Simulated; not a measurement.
# Two runs on CH7N2Si

System: CH7N2Si, multiplicity 2.
Method of run A: UKS wB97M-V/def2-SVP.

The geometry comes from this level: PBE0-D4/def2-TZVP. Text and figures count atoms from 1; the logs count them from 0 in places.

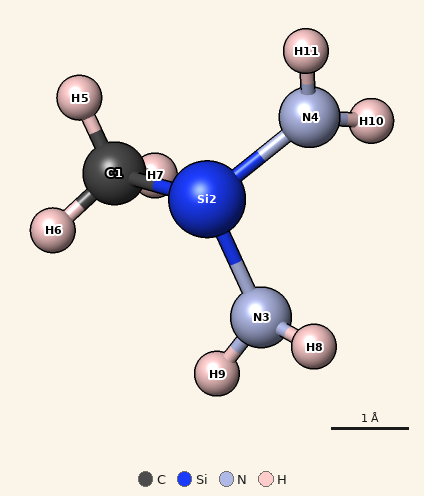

**Figure 1.** The structure (ball-and-stick view, seen at a tilt; atoms are numbered from 1 in the order of the input).

**Input, run A**
```yaml
crystal:
  periodic: [false, false, false]
  atoms:
    - {symbol: C, position_ang: [-0.710364, 1.378760, -0.267493]}
    - {symbol: Si, position_ang: [0.622290, 0.117127, 0.146768]}
    - {symbol: N, position_ang: [-0.026103, -0.840097, 1.428039]}
    - {symbol: N, position_ang: [1.024883, -1.009367, -1.082584]}
    - {symbol: H, position_ang: [-0.401198, 2.000570, -1.109847]}
    - {symbol: H, position_ang: [-0.908739, 2.038722, 0.581045]}
    - {symbol: H, position_ang: [-1.639957, 0.866570, -0.537710]}
    - {symbol: H, position_ang: [0.528092, -1.591426, 1.808374]}
    - {symbol: H, position_ang: [-0.576326, -0.399603, 2.148456]}
    - {symbol: H, position_ang: [0.441288, -1.800986, -1.304630]}
    - {symbol: H, position_ang: [1.711435, -0.817070, -1.789818]}
basis:
  gaussian: {orbitals: def2-SVP}
magnetization: {spin_polarized: true, initial_magnetization: 1}
hamiltonian: {xc: {name: wB97M-V}}
output: {orbitals: {seedname: orbitals}}
```

Hardware: 4 CPU threads, shared host.

**Output (run A)**
```
Functional definition: wB97M-V
  parameter omega = 0.3/bohr
  parameter cx = 0.15
  parameter cx01 = 1.007
  parameter cx10 = 0.259
  parameter css00 = 0.443
  parameter css04 = -1.437
  parameter css10 = -4.535
  parameter css20 = -3.390
  parameter css43 = 4.278
  parameter cos00 = 1.000
  parameter cos10 = 1.358
  parameter cos20 = 2.924
  parameter cos21 = -8.812
  parameter cos60 = -1.390
  parameter cos61 = 9.142
  parameter b = 6.0
  parameter c = 0.01
  gx(w, u) = 1 - cx + cx01*u + cx10*w
  gss(w, u) = css00 + css04*u^4 + css10*w + css20*w^2 + css43*w^4*u^3
  gos(w, u) = cos00 + cos10*w + (cos20 + cos21*u)*w^2 + (cos60 + cos61*u)*w^6
  exchange = spin_sum(e_x_unif_sr(omega)*gx(b97_w, b97_u_x)) + cx*exact_x_sr(omega) + exact_x_lr(omega)
  correlation = spin_sum(e_c_pw_mod_same_spin*gss(b97_w, b97_u_same))
      + integral(e_c_pw_mod_opposite_spin*gos(b97_w_opposite, b97_u_opposite)) + vv10(b, c)
965 factors; integrals over basis functions are off by at most 1.4e-3 eV
302 factors; integrals over basis functions are off by at most 8.1e-6 eV
mean field evaluation 1: about -11992.8170 eV, gradient 4.3e1 eV
mean field evaluation 2: about -11994.6838 eV, gradient 3.8e1 eV
mean field evaluation 4: about -12000.7074 eV, gradient 1.3e0 eV
mean field evaluation 8: about -12000.8099 eV, gradient 4.6e-2 eV
mean field evaluation 16: about -12000.8100 eV, gradient 1.8e-4 eV
mean field -12000.80996466 eV, -441.0216317602 hartree, gradient 6.3e-5 eV, S^2 0.751259; 0 other end points of the search recorded, 0 dependent functions left out
reference -12000.81000577 eV, -441.0216332710 hartree; 21, 20 occupied and 74, 75 virtual orbitals, 965 factors
Total energy: -12000.81000577 eV, -441.0216332710 hartree
```

For run B the input was changed thus:
```diff
-  gaussian: {orbitals: def2-SVP}
+  gaussian: {orbitals: "def2-QZVPP.json"}
```

Predict how the results change.

The total energy of run B is 200.2 kcal/mol lower, which measures the change of settings and not a stability. The HOMO goes from −6.27 to −6.59 eV. The LUMO goes from 0.70 to 0.19 eV. The basis functions go from 95 to 451.

**Output (run B)**
```
Functional definition: wB97M-V
  parameter omega = 0.3/bohr
  parameter cx = 0.15
  parameter cx01 = 1.007
  parameter cx10 = 0.259
  parameter css00 = 0.443
  parameter css04 = -1.437
  parameter css10 = -4.535
  parameter css20 = -3.390
  parameter css43 = 4.278
  parameter cos00 = 1.000
  parameter cos10 = 1.358
  parameter cos20 = 2.924
  parameter cos21 = -8.812
  parameter cos60 = -1.390
  parameter cos61 = 9.142
  parameter b = 6.0
  parameter c = 0.01
  gx(w, u) = 1 - cx + cx01*u + cx10*w
  gss(w, u) = css00 + css04*u^4 + css10*w + css20*w^2 + css43*w^4*u^3
  gos(w, u) = cos00 + cos10*w + (cos20 + cos21*u)*w^2 + (cos60 + cos61*u)*w^6
  exchange = spin_sum(e_x_unif_sr(omega)*gx(b97_w, b97_u_x)) + cx*exact_x_sr(omega) + exact_x_lr(omega)
  correlation = spin_sum(e_c_pw_mod_same_spin*gss(b97_w, b97_u_same))
      + integral(e_c_pw_mod_opposite_spin*gos(b97_w_opposite, b97_u_opposite)) + vv10(b, c)
1324 factors; their error is unknown
365 factors; integrals over basis functions are off by at most 8.5e-6 eV
mean field evaluation 1: about -11998.3386 eV, gradient 5.4e1 eV
mean field evaluation 2: about -11999.7297 eV, gradient 5.0e1 eV
mean field evaluation 4: about -12009.4606 eV, gradient 1.9e0 eV
mean field evaluation 8: about -12009.4882 eV, gradient 1.5e-1 eV
mean field evaluation 16: about -12009.4895 eV, gradient 2.6e-3 eV
mean field -12009.48947940 eV, -441.3405980434 hartree, gradient 4.6e-5 eV, S^2 0.751448; 0 other end points of the search recorded, 0 dependent functions left out
reference -12009.48953870 eV, -441.3406002229 hartree; 21, 20 occupied and 430, 431 virtual orbitals, 1324 factors
Total energy: -12009.48953870 eV, -441.3406002229 hartree
```

**The two runs side by side**

```tsv
quantity	run A	run B
outcome	converged	converged
total energy (hartree)	−441.021633	−441.340600
HOMO (eV)	−6.27	−6.59
LUMO (eV)	0.70	0.19
⟨S²⟩	0.751	0.751
basis functions	95	451
wall time (shared host)	5.5 s	35 s
```

Hardware used for the timed run behind this: 4 threads of Arm Neoverse V2. The machine was shared with other jobs. The program was a development build.
